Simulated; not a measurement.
# Ga: further runs on a relaxed guess, part 3 of 3

Aim: for this structure of Ga, see whether it has a gap, which orbitals make up the states near it and how charge is shared, tighten the relaxation, compute its phonons and repeat the electronic structure at other levels of theory.

DFT PBE, scalar-relativistic, plane waves, PAW.

**4. Phonons on a q mesh**

The input, input.yaml:

```yaml
crystal:
  lattice:
    - [2.928081917, 0.0, 0.0]
    - [-1.4640409585, 2.5357933245, 0.0]
    - [0.0, 0.0, 7.7776720733]
  atoms:
    - { symbol: Ga, position: [0.6666666667, 0.3333333333, 0.6766353238] }
    - { symbol: Ga, position: [0.6666666667, 0.3333333333, 0.3233646762] }
    - { symbol: Ga, position: [0.0, 0.0, 0.0] }
basis:
  ecutwfc: 420
kpoints:
  mp_grid: { grid: [18, 18, 6] }
hamiltonian:
  xc: pbe
scf:
  occupations: { method: fermi_dirac, width: 0.15 }
output:
  eigenvalues: true
phonons:
  method: dfpt
  eigenvectors: true
  qmesh: [3, 3, 1]
  temperatures: { t_max: 1000, t_step: 100 }
  qpath:
    path:
      - [[0.0, 0.0, 0.0], [0.5, 0.0, 0.0], [0.33333333, 0.33333333, 0.0], [0.0, 0.0, 0.0], [0.0, 0.0, 0.5], [0.5, 0.0, 0.5], [0.33333333, 0.33333333, 0.5], [0.0, 0.0, 0.5]]
      - [[0.5, 0.0, 0.5], [0.5, 0.0, 0.0]]
      - [[0.33333333, 0.33333333, 0.5], [0.33333333, 0.33333333, 0.0]]
    npoints: 8
```

On the command line:

```console
$ dft run input.yaml --threads 1 --pin off --max-ram 2560MiB --backend cpu --events-out ev --progress --plain --runs-dir out
```

Standard output (excerpt; [...] marks lines left out):

```text
Warning: RAYON_NUM_THREADS=1 ignored (pool sized by the plan → 1); use --threads N
[...]
Pseudopotentials: kind: paw
Pseudopotential: Ga, paw, valence charge 13, recommended cutoff 420 eV (normal), Ga.paw
Functional definition: PBE
[...]
Crystal: 3 atoms, lattice volume = 57.749 Å³
Basis set: ecut = 420 eV, 1117 PW (Γ), exchange–correlation on 40×40×108 points (8 copies of the dense FFT grid, shifted against one another)
Bands: 24, of which v1, the nominal top of the filled ones, is band 20 counted from 1 (19 counted from 0)
Symmetry: 12 space group operations
k-points: 148 of 1944 (time reversal used)
[...]
WARN: eigensolver did not converge in 2 slots of this pass, the one above among them; of largest residual over every band (k=3): 1 band(s) unlocked (lowest unlocked band 27, counted from 0; max residual 4.16e-4 eV among the unlocked bands, 4.16e-4 eV over every band); of lowest unlocked [...]
  sum rule: each row above includes the acoustic sum rule's correction from the zone centre's row sums; it moved no ω² by more than (0.38 cm⁻¹)²
  mesh force constants: q→R imaginary residual 1.79e-16; ASR residual 3.639e-5 → 0.000e0 eV/Å²; symmetrization residual 2.220e-15 eV/Å²
  interpolated dispersion: 75 rows × 9 modes
  density of states and harmonic sums: on the 24×24×8 q-mesh, interpolated from the force constants of a 3×3×1 supercell (no non-analytic term)
  largest difference from the sums on the solved wave vectors: F 9.56e-2 eV, S 1.30e-4 and C_V 3.43e-5 eV/K
[...]
```

Run time: 24 min. Hardware: 1 thread of Intel Xeon Platinum 8559C (Emerald Rapids), shared host; peak memory 2.5 GiB.

From phbands.tsv, interpolated from the 3×3×1 mesh, the frequencies at the labelled points (cm⁻¹; i: imaginary):

```
point                       frequencies
    M    39 45 51 59 66 106 133 134 150
    K  46 55 96 100 100 118 120 121 136
    A     15i 15i 14 14 24 24 67 73 141
    L    31 45 52 58 63 117 125 140 146
    H  32 57 90 108 112 114 118 125 130
```

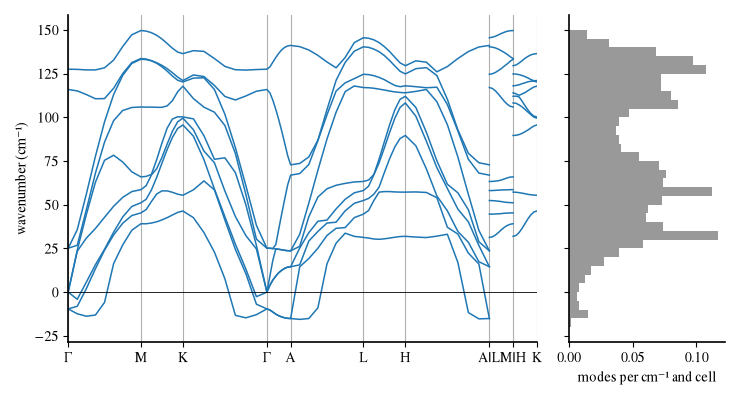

Phonon dispersion and density of states; imaginary frequencies are drawn below zero.

With imaginary modes the harmonic sums leave part of the spectrum out, so they are not quoted.

**5. Level of theory: r2SCAN**

The input, input.yaml:

```yaml
crystal:
  lattice:
    - [2.9165307816, 0.0, 0.0]
    - [-1.4582653908, 2.5257897478, 0.0]
    - [0.0, 0.0, 7.8289643528]
  atoms:
    - { symbol: Ga, position: [0.6666666667, 0.3333333333, 0.6761113589] }
    - { symbol: Ga, position: [0.6666666667, 0.3333333333, 0.3238886411] }
    - { symbol: Ga, position: [0.0, 0.0, 0.0] }
basis:
  ecutwfc: 500
kpoints:
  mp_grid: { grid: [18, 18, 6] }
  band_path:
    path:
      - [[0.0, 0.0, 0.0], [0.5, 0.0, 0.0], [0.33333333, 0.33333333, 0.0], [0.0, 0.0, 0.0], [0.0, 0.0, 0.5], [0.5, 0.0, 0.5], [0.33333333, 0.33333333, 0.5], [0.0, 0.0, 0.5]]
      - [[0.5, 0.0, 0.5], [0.5, 0.0, 0.0]]
      - [[0.33333333, 0.33333333, 0.5], [0.33333333, 0.33333333, 0.0]]
    npoints: 14
hamiltonian:
  xc: r2scan
scf:
  occupations: { method: gaussian, width: 0.1 }
  n_extra_bands: 7
output:
  forces: true
  stress: true
  eigenvalues: true
  populations: true
  dos: { projected: true, de: 0.02, nscf_kmesh: { grid: [22, 22, 8] } }
  bader: true
  write_density: true
  write_potential: true
  elf: true
  volumetric_format: npy
```

On the command line:

```console
$ dft run input.yaml --threads 1 --pin off --max-ram 2560MiB --backend cpu --events-out ev --progress --plain --runs-dir out
```

Standard output:

```text
Warning: RAYON_NUM_THREADS=1 ignored (pool sized by the plan → 1); use --threads N
scf.n_extra_bands = 7 over 20 filled bands (N_el = 39.0): the run solves 27 bands
[... 2 set-up lines as earlier in the session ...]
Pseudopotential: Ga, paw, valence charge 13, recommended cutoff 500 eV (meta_gga), Ga.paw
Functional definition: r2SCAN
  parameter k0 = 0.174
  parameter k1 = 0.065
  parameter a1 = 4.9479
  exchange = r2scan_x(k0 = k0, k1 = k1, a1 = a1)
  correlation = r2scan_c
Crystal: 3 atoms, lattice volume = 57.672 Å³
Basis set: ecut = 500 eV, 1457 PW (Γ), exchange–correlation on 96×96×240 points (64 copies of the dense FFT grid, shifted against one another)
Bands: 27, of which v1, the nominal top of the filled ones, is band 20 counted from 1 (19 counted from 0)
[... 2 set-up lines as earlier in the session ...]
k-points: 148 of 1944 (time reversal used)
[... 2 set-up lines as earlier in the session ...]
PAW frozen core: Ga, regenerated for the run's functional (the file was generated under x = pbe(κ = 0.804, μ = 0.2195149727645171), c = pbe(β = 0.06672455060314922))
PAW one-centre angular grid: Ga, 590 points (default); XC on 160 Gauss nodes
[... 2 set-up lines as earlier in the session ...]
Functional: x = r2scan, c = r2scan; τ floored in thin density (d = 2e-4 eV/Å³)
SCF iter   1: F=—  HF=-11370.357713 eV  |F-HF|=—  |Δ(HF+E_count)|=         —  Δρ=1.10e-2  dr2=2.90e-2  dr2_τ=1.16e-3  ethr=1.77e-3  ⟨swp⟩=5.2  Hψ=16313  notcnv=0  defer=21
preconditioner: auto → Kerker (q_TF=auto, 2.556 Å⁻¹)  [metal: Δε(μ)=0.036 eV  Ē_g=18.761 eV  σ=0.100 eV  W_gap=0.20  n_scr=12 (ndim 8)  ℏωp=30.5 eV  f_vac=0.000  D(μ)=1.30/eV (n_scr^D=4)]
SCF iter   2: F=—  HF=-11370.368544 eV  |F-HF|=—  |Δ(HF+E_count)|=   1.08e-2  Δρ=3.08e-3  dr2=3.37e-3  dr2_τ=7.77e-5  ethr=7.44e-5  ⟨swp⟩=2.0  Hψ=8905  notcnv=0  defer=271
SCF iter   3: F=—  HF=-11370.368636 eV  |F-HF|=—  |Δ(HF+E_count)|=   9.11e-5  Δρ=2.41e-3  dr2=2.04e-3  dr2_τ=6.95e-6  ethr=8.64e-6  ⟨swp⟩=2.1  Hψ=6051  notcnv=0  defer=271
SCF iter   4: F=—  HF=-11370.368641 eV  |F-HF|=—  |Δ(HF+E_count)|=   5.85e-6  Δρ=5.81e-4  dr2=2.28e-4  dr2_τ=5.74e-7  ethr=5.23e-6  ⟨swp⟩=2.0  Hψ=4392  notcnv=0  defer=271
SCF iter   5: F=—  HF=-11370.368682 eV  |F-HF|=—  |Δ(HF+E_count)|=   4.08e-5  Δρ=1.56e-4  dr2=1.53e-5  dr2_τ=2.84e-8  ethr=5.84e-7  ⟨swp⟩=2.0  Hψ=4427  notcnv=0  defer=271
SCF iter   6: F=—  HF=-11370.368690 eV  |F-HF|=—  |Δ(HF+E_count)|=   7.66e-6  Δρ=5.25e-5  dr2=2.01e-6  dr2_τ=1.26e-8  ethr=3.92e-8  ⟨swp⟩=2.0  Hψ=6615  notcnv=0  defer=271
SCF iter   7: F=—  HF=-11370.368690 eV  |F-HF|=—  |Δ(HF+E_count)|=   5.34e-7  Δρ=1.97e-5  dr2=2.58e-7  dr2_τ=1.53e-9  ethr=5.15e-9  ⟨swp⟩=2.0  Hψ=6627  notcnv=0  defer=271
SCF iter   8: F=-11370.368691 eV  HF=-11370.368691 eV  |F-HF|=4.36e-8  |Δ(HF+E_count)|=   4.79e-7  Δρ=7.03e-6  dr2=3.82e-8  dr2_τ=1.34e-10  ethr=2.56e-10  ⟨swp⟩=11.8  Hψ=27495  notcnv=0
SCF 1 converged in 8 iterations: F = -11370.368691 eV  dr2 = 3.82e-8
NSCF: frozen V_eff on 129 k-points
NSCF: frozen V_eff on 260 k-points
SCF converged after 8 iterations
Free energy (F): -11370.368691 eV
Harris-Foulkes:  -11370.368691 eV  (|F-HF|=4.36e-8)
Internal energy: -11370.362309 eV  (E = F + TS)
E sigma→0 (E₀):  -11370.365500 eV
Entropy (-TS):   -0.006382 eV (-2.127 meV/atom)
Fermi energy:    9.373024 eV
--- Per-component energies (eV) ---
  E_band       = -138.243872
  E_kinetic    = 341.553412
  E_local      = -5433.585061  (includes V_loc(G=0)·N_el)
  E_nonlocal   = 1272.564280
  E_hartree    = 2553.300807
  E_xc         = -186.728176
  E_vxc        = -178.747833  (∫ρ·V_xc dr)
  E_paw        = -6001.155559  (= ΣΔE_a)
  E_vpaw       = -1256.715736  (= ΣTr[D̂ρ^β])
  E_aug_tail   = -0.000118  (compensation charges beyond the density's cutoff)
  E_vtau       = 10.089457  (kinetic-family band-sum trace: ∫τ·v_τ [+ j·A + Jᵃ·Aᵃ] dr)
  E_ewald      = -3914.352685
  E_core_change = -1.959210  (= ΣΔE_core)
  E_smearing   = -0.006382  (= −TS)
  E_closure    = -0.000000  (closes the sum)
  Σ components = -11370.368691   (vs F -11370.368691, Δ=0.00e0)
--- Forces (eV/Å), atoms counted from 1 ---
  atom   1  Ga    -0.00000000    -0.00000000     0.01818322
  atom   2  Ga    -0.00000000    -0.00000000    -0.01818322
  atom   3  Ga     0.00000000     0.00000000     0.00000000
  max |Σ_I F_I| component: 4.31e-17 eV/Å
--- Stress (GPa, compression-positive) ---
       -3.141031       0.000000       0.000000
        0.000000      -3.141031      -0.000000
        0.000000      -0.000000      -2.476913
  P = ⅓ Tr σ = -2.9197 GPa (-29.197 kbar)
--- Band table (eV; the first three rows and the last of 148) ---
  k-point 0: bands = ["-6.2507", "-6.1722", "-6.0983", "-6.0983", "-6.0925", "-6.0769", "-6.0769", "-6.0748", "-6.0748", "-5.9562", "-5.9562", "-5.9510", "-5.9510", "-5.8715", "-5.8715", "-2.1887", "0.2825", "0.7276", "8.6198", "8.9427", "19.9747", "20.7443", "20.7443", "22.1899", "22.1899", "22.8035", "22.8035"]
  k-point 1: bands = ["-6.2486", "-6.1747", "-6.0977", "-6.0977", "-6.0917", "-6.0810", "-6.0810", "-6.0708", "-6.0708", "-5.9694", "-5.9694", "-5.9357", "-5.9357", "-5.8742", "-5.8742", "-2.1206", "-0.3207", "1.4632", "7.1247", "10.5901", "18.7500", "20.8056", "20.8056", "21.9954", "21.9954", "22.9078", "22.9078"]
  k-point 2: bands = ["-6.2441", "-6.1800", "-6.0964", "-6.0964", "-6.0901", "-6.0847", "-6.0847", "-6.0671", "-6.0671", "-5.9803", "-5.9803", "-5.9188", "-5.9188", "-5.8816", "-5.8816", "-1.9244", "-0.9461", "2.4506", "5.6955", "12.5147", "16.6938", "20.9847", "20.9847", "21.6329", "21.6329", "23.0396", "23.0396"]
  k-point 147: bands = ["-6.1675", "-6.1596", "-6.0981", "-6.0894", "-6.0333", "-6.0314", "-6.0118", "-6.0022", "-5.9829", "-5.9785", "-5.9750", "-5.9746", "-5.9640", "-5.8836", "-5.8443", "6.0258", "6.3727", "6.5282", "7.7037", "7.7977", "8.1792", "11.2024", "11.3638", "11.4658", "11.7507", "13.7376", "16.2255"]
--- Löwdin populations: 3 sites ---
  site symbol       q [e]
     0     Ga     12.9758
     1     Ga     12.9758
     2     Ga     12.9815
  spilling = 0.001714 (of n_electrons = 39.000000)
--- Bader charges: 3 sites ---
  site symbol  charge [e]  shift [e]
     0     Ga      0.0116     0.0000
     1     Ga      0.0116     0.0000
     2     Ga     -0.0232     0.0000
  estimated error of the sums over rays = 3.7e-5 e
```

Wall time 56 s (1 thread of Intel Xeon Platinum 8559C (Emerald Rapids), shared host); peak memory 0.72 GiB.

Site by site:

```csv
atom,Löwdin electrons,Bader charge (e),Bader volume (Å³)
Ga1,12.98,+0.01,19.4
Ga2,12.98,+0.01,19.4
Ga3,12.98,-0.02,18.8
```

From bands.tsv, the levels nearest the Fermi level at the path's corners, in eV from the Fermi level:

| point | band 17 | band 18 | band 19 | band 20 | band 21 | band 22 | band 23 | band 24 |
| --- | --- | --- | --- | --- | --- | --- | --- | --- |
| Γ | -9.09 | -8.64 | -0.75 | -0.43 | 10.60 | 11.37 | 11.37 | 12.82 |
| M | -4.77 | -3.03 | -2.85 | -2.36 | -1.75 | 4.40 | 4.76 | 6.14 |
| K | -3.21 | -2.06 | -1.25 | -1.03 | -0.64 | 0.24 | 0.24 | 0.64 |
| Γ | -9.09 | -8.64 | -0.75 | -0.43 | 10.60 | 11.37 | 11.37 | 12.82 |
| A | -10.66 | -6.28 | -4.47 | 4.98 | 5.41 | 11.86 | 11.86 | 11.94 |
| L | -4.77 | -4.28 | -3.73 | -0.21 | -0.14 | 0.86 | 3.53 | 6.63 |
| H | -3.00 | -2.85 | -1.67 | -1.57 | -1.19 | 1.83 | 1.99 | 2.09 |
| A | -10.66 | -6.28 | -4.47 | 4.98 | 5.41 | 11.86 | 11.86 | 11.94 |
| L | -4.77 | -4.28 | -3.73 | -0.21 | -0.14 | 0.86 | 3.53 | 6.63 |
| M | -4.77 | -3.03 | -2.85 | -2.36 | -1.75 | 4.40 | 4.76 | 6.14 |
| H | -3.00 | -2.85 | -1.67 | -1.57 | -1.19 | 1.83 | 1.99 | 2.09 |
| K | -3.21 | -2.06 | -1.25 | -1.03 | -0.64 | 0.24 | 0.24 | 0.64 |

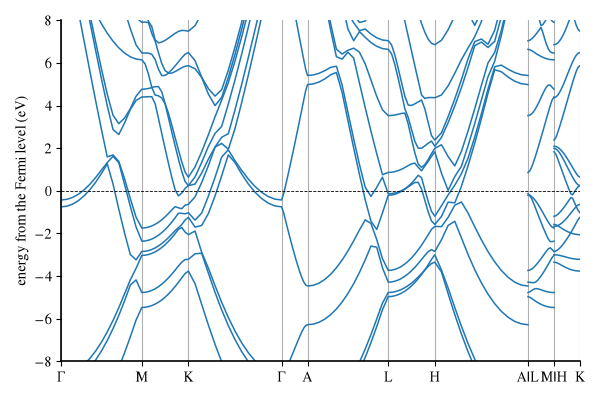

Bands along the path. Deeper bands lie below the window drawn.

States per cell in windows of 1 eV, from dos.tsv and pdos.tsv (zero at the Fermi level):

| from | to | total | Ga 4s | Ga 4p |
| --- | --- | --- | --- | --- |
| -8 | -7 | 0.71 | 0.33 | 0.37 |
| -7 | -6 | 0.83 | 0.42 | 0.41 |
| -6 | -5 | 0.91 | 0.49 | 0.41 |
| -5 | -4 | 0.86 | 0.47 | 0.39 |
| -4 | -3 | 0.92 | 0.41 | 0.49 |
| -3 | -2 | 0.95 | 0.29 | 0.65 |
| -2 | -1 | 1.13 | 0.31 | 0.80 |
| -1 | 0 | 1.14 | 0.32 | 0.79 |
| 0 | 1 | 1.30 | 0.30 | 0.96 |
| 1 | 2 | 1.21 | 0.27 | 0.90 |
| 2 | 3 | 1.25 | 0.28 | 0.91 |
| 3 | 4 | 1.28 | 0.25 | 0.95 |
| 4 | 5 | 1.55 | 0.23 | 1.18 |
| 5 | 6 | 1.56 | 0.18 | 1.22 |

Below -8 eV lie 32 or so more states.

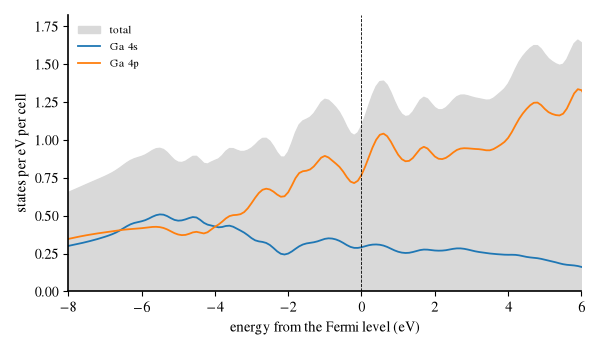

Total and projected density of states, smoothed over about 0.40 eV.

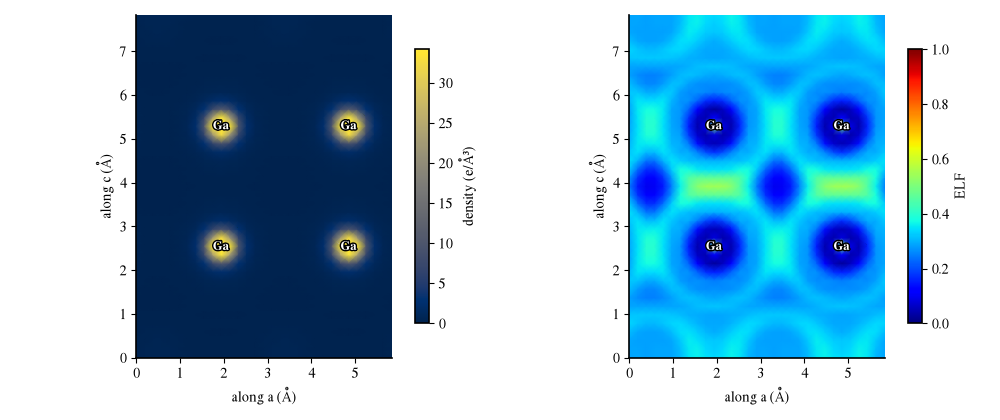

Density (left) and ELF (right) in a lattice plane of the grid's cell (edges 2.92 and 7.83 Å, at 0.333 of the third edge), which holds Ga. Only atoms in the plane are labelled; the density scale stops at 34.19 e/Å³. Both are smooth fields of the valence electrons: close to the nuclei they are not physical.

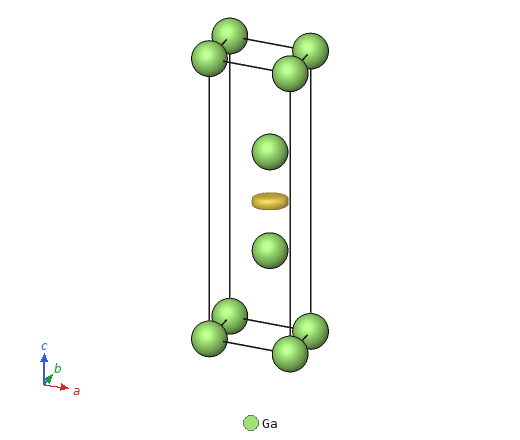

Surface of ELF = 0.48, drawn in one cell.

Maxima of ELF outside the ion cores: 0.54 on the Ga–Ga line, 1.4 Å from Ga.

**6. Comparison of the levels of theory**

```csv
level,gap (eV),pressure (GPa),CPU time,against the first
PBE,0.00,0.0,33 s,× 1
r2SCAN,0.00,-2.9,56 s,× 1.7
```

All at the geometry relaxed with the first.

**7. Summary of results**

What follows sums up all 3 parts.

```
                          quantity                                  value
                               gap                           none (metal)
         states at the Fermi level                   1.10 per eV per cell
                     Bader charges                    Ga -0.02 to +0.01 e
   highest frequency on the q mesh                               136 cm⁻¹
         lowest mode on the q mesh  10i cm⁻¹ at q = (0.000, 0.000, 0.000)
                      gap (r2SCAN)                           none (metal)
states at the Fermi level (r2SCAN)                   1.04 per eV per cell
            Bader charges (r2SCAN)                    Ga -0.02 to +0.01 e
```

What this shows: It comes out metallic. Of the projected weight within 0.25 eV of the Fermi level, the largest part is Ga 4p (73 %). The lowest mode, at q = (0.00, 0.00, 0.00), is slightly imaginary (10i cm⁻¹); so small a value lies within the noise of mesh and smearing and is no sure sign of an instability. The q mesh is coarse, so values between its points are rough. All levels find a metal. At this fixed cell r2SCAN gives -2.9 GPa, so it would relax to a smaller volume. For a metal these values are sensitive to the k mesh.
